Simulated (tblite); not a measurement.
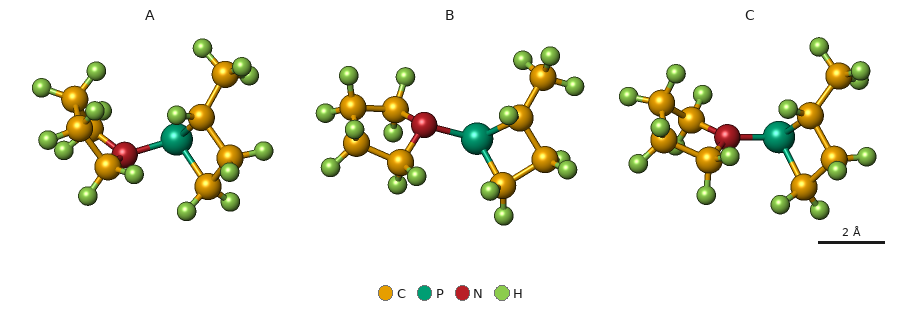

3 geometries from one relaxation of C₈H₁₆NP, in shuffled order. A ball-and-stick model, seen at a tilt.

Method: GFN2-xTB geometry optimisation, gas phase (tblite). 

**Order the frames from highest to lowest energy.**

B, C, A. They are steps 0, 108, 215, at +24.2 kcal/mol, +2.34 kcal/mol relative to the last. The energy falls by 24.2 kcal/mol in 215 geometry steps. An H atom moves most after the best rigid fit: 1.53 Å. By element the largest moves are H 1.53 Å, N 1.22 Å, C 0.87 Å, P 0.54 Å. Near-neighbour distances that change, for instance: N–P 1.780 → 1.700 Å, C–P 1.837 → 1.912 Å, C–P 1.841 → 1.882 Å, C–H 1.119 → 1.091 Å. Among the angles between lasting bonds that change: C–P–N 115.3° → 101.2°, P–N–C 112.0° → 125.0°, C–C–C 90.7° → 97.9°. Among other motions, torsion angles change about C–C by about 50°.

Timing: the GFN2-xTB geometry optimisation behind this (26 atoms in its input) needed 1.9 s (wall time) on one thread of Arm Neoverse V2, with a peak memory of 0.18 GiB. The host was shared with other jobs.
